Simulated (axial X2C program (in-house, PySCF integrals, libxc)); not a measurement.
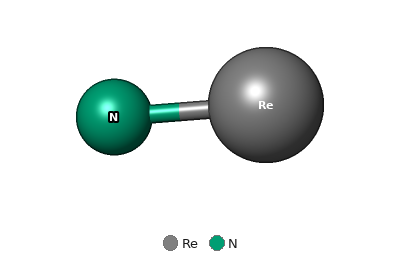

Figure 1. The molecule at the reference distance of 1.621 Å.

# Run report: ReN⁺, relativistic diatomic calculation

- system: ReN⁺, single determinant with Ω = 5/2 (not the lowest found).
- method: PBE0, two-component X2C with atomic mean-field Coulomb and Gaunt terms, Re dyall-cv3z, N dyall-av3z (cores contracted) (axial X2C program (in-house, PySCF integrals, libxc))

**The input**
```
{"zs": [75, 7], "q": 1, "bas": ["dyall-cv3z", "dyall-av3z"], "levels": ["PBE0", "HF", "PBE"], "cc": true, "r0": 1.79, "thr": -2.0, "nmax": 90, "npts": 10, "nst": 2, "ntry": 6}
```

The line is the task of a batch: nuclear charges, charge, bases, the levels to run, a first guess of the distance and further settings. This report covers PBE0 with spin-orbit coupling. The log is that of the reference distance 1.621 Å, started from orbitals converged before.

The run was one of a batch that the task file lists, launched with:
```bash
python <driver script> task.json out
```

**Output**
```
two-component X2C + atomic mean field  PBE0
basis functions 242  fitting functions 1182  grid points 5072
iter        total energy     max residual
   1     -16747.268893172     1.29e-05
   2     -16747.268893173     1.55e-05
converged
one-electron -23278.41421321  Coulomb 6717.53425406  exact exchange -84.38942045  xc functional -258.69296445  nuclear repulsion 171.38682032  atomic mean-field constant -14.69336944
```

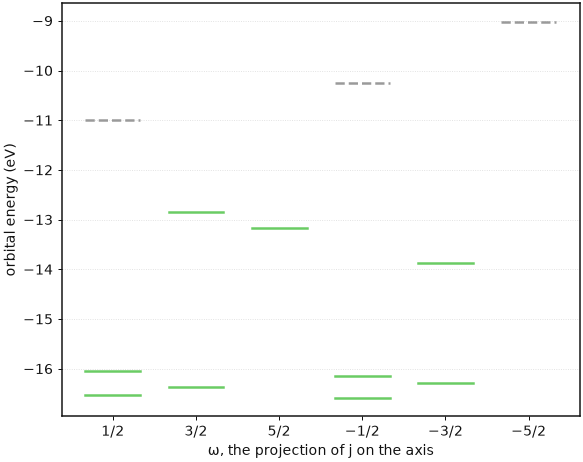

Figure 2. Orbital energies near the frontier at 1.62 Å, filled (solid) and empty (dashed). The highest filled spinor (3/2; 94 % Re d, 2 % N d) lies at −12.85 eV, the lowest empty one (1/2; 53 % Re s, 19 % N p) at −11.00 eV.

**What the run reported**

| quantity | value |
| --- | --- |
| outcome | not converged in a step after the SCF shown |
| hardware | 1 thread of Arm Neoverse V1, 24 GiB of memory available, shared host |
| wall time | 23 s |
| peak memory | 0.76 GiB |

**Diagnosis**

The SCF whose log is shown converged, but a later step did not. The run therefore gave no full result.
